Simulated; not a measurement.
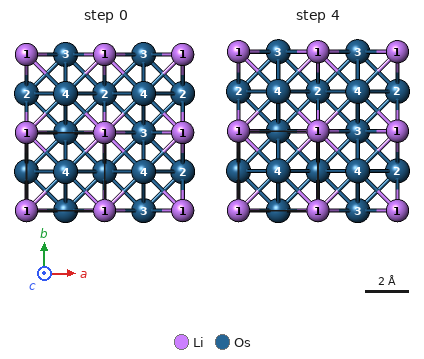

The structure of crystalline LiOs3 (built on the Cu3Au (L1_2)_221 type) (coarse preliminary run) before (left) and after (right) a relaxation, at one scale.

The picture is a ball-and-stick view of the cell of the calculation, repeated 2 × 2 × 1 with one cell outlined, seen along the c axis.

Case: Cu3Au (L1_2) type (Pm-3m, No. 221).

All numbers below come from DFT r2SCAN, scalar-relativistic, plane waves, PAW. Set-up: plane-wave cutoff 500 eV; k-point mesh 6 × 6 × 6; occupations gaussian; smearing width 0.1 eV; no spin polarisation; cell and atoms relaxed; force threshold 0.04 eV/Å; at most 70 steps.

### Summarise the run.

The atoms keep their places relative to the cell (all moves are under 0.005 Å). Cell: a = b = c 3.705 → 3.772 Å (+1.8 %). Volume +5.5 %. Among the contacts that change: Li1–Os2 2.620 → 2.667 Å, Os2–Os3 2.620 → 2.667 Å. The space group stays Pm-3m (No. 221). The energy falls by 0.142 eV per cell of the calculation in 2 accepted moves (4 points after the start). All forces vanish by symmetry, so only the cell relaxes. The pressure goes from 17.13 to −0.01 GPa. The line search rejected the trial step at point 1 of the run. The SCF was repeated once at an unchanged geometry on a basis and grid sized afresh for the cell, which shifted the energy by 1.8 meV per cell of the calculation at most.

Timing: the r2SCAN cell relaxation behind this (4 atoms in its input) took 26 s of wall time on one thread of Arm Neoverse V1, with a peak memory of 0.45 GiB. The command was `dft run input.yaml --threads 1 --pin off --max-ram 2560MiB --backend cpu --events-out ev --progress --plain --runs-dir out`. The host was shared with other jobs. The program was a development build.
